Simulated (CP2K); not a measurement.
# O 1s spectrum of dimethyl carbonate

The O K edge of one free molecule of dimethyl carbonate (C₃H₆O₃), computed by linear-response time-dependent DFT in CP2K (PBE with 45 % exact exchange, aug-cc-pVDZ basis) at a relaxed geometry; the core level is corrected by the GW2X method. Each line is drawn as a Gaussian of 0.5 eV full width. Dashed lines mark the ionisation thresholds.

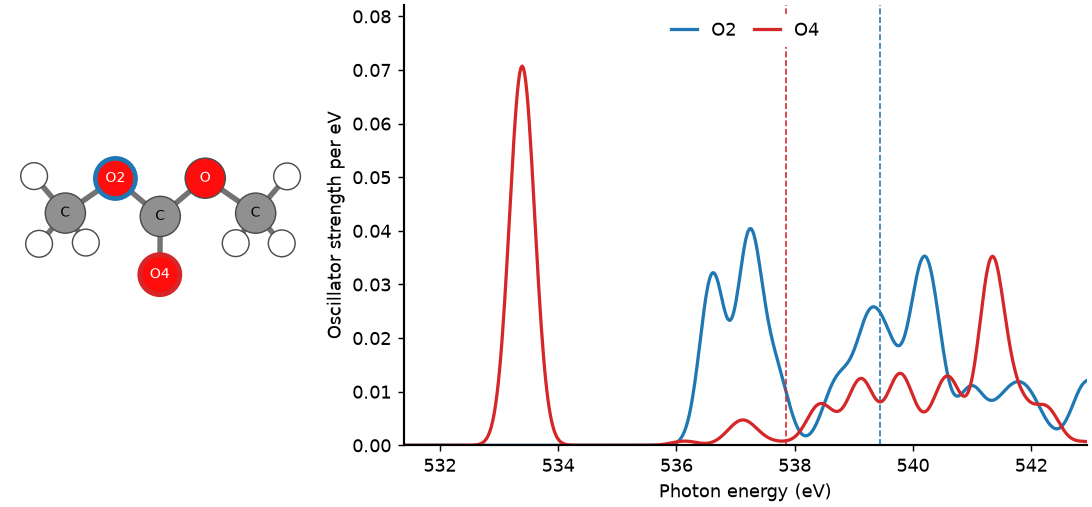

**Which O atom has its first maximum at the lowest photon energy?** O4 (bonded to C), at 533.4 eV.

**How far apart are the first maxima of O4 and O2?** 3.2 eV.

The level of O2 is the deepest: its ionisation energy, 539.4 eV, exceeds that of O4 by 1.6 eV. O2 stands for two atoms with the same bonds; the curves are for one atom. Vibrations and relativity are left out; lines and thresholds can be off by up to about 3 eV. Above the threshold the continuum is cut into single lines by the finite basis, so their positions mean little.

The run (CP2K, core-level spectrum, PBEh(45%), all-electron, C3H6O3, 12 atoms, basis aug-cc-pVDZ) took 19 s on 4 threads of Arm Neoverse V1, shared host.
